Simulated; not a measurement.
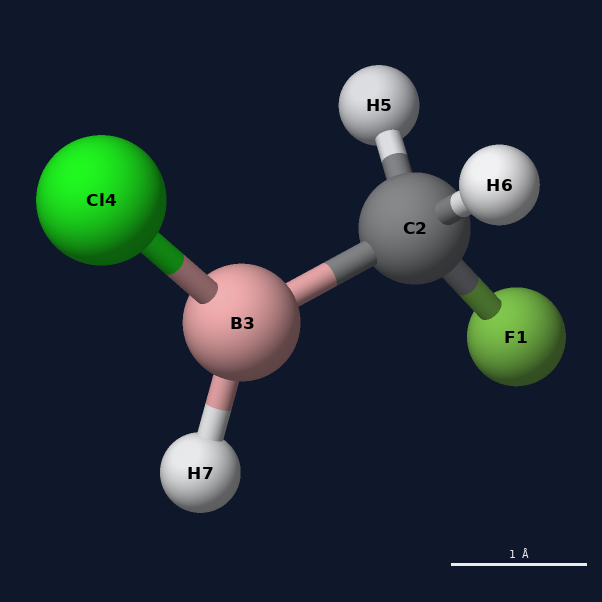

The atoms are numbered. Computed geometry: PBE0-D4/def2-TZVP optimisation. No frequency run is at hand to confirm it as a minimum.

> What is the geometry at C2?

C2 has 4 neighbours (F1 at 1.38, B3 at 1.56, H5 at 1.10, H6 at 1.10 Å); the arrangement is tetrahedral.

> How are the neighbours of atom 3 arranged?

B3 has 3 neighbours (C2 at 1.56, Cl4 at 1.74, H7 at 1.19 Å); the arrangement is trigonal planar.

> What is the dihedral angle F1–C2–B3–Cl4?

180° in size, that is anti.

Run time: the PBE0-D4/def2-TZVP relaxation behind this (7 atoms in its input) took 22 s of wall time on 2 threads of Arm Neoverse V2. The host was shared, and the program was a development build.
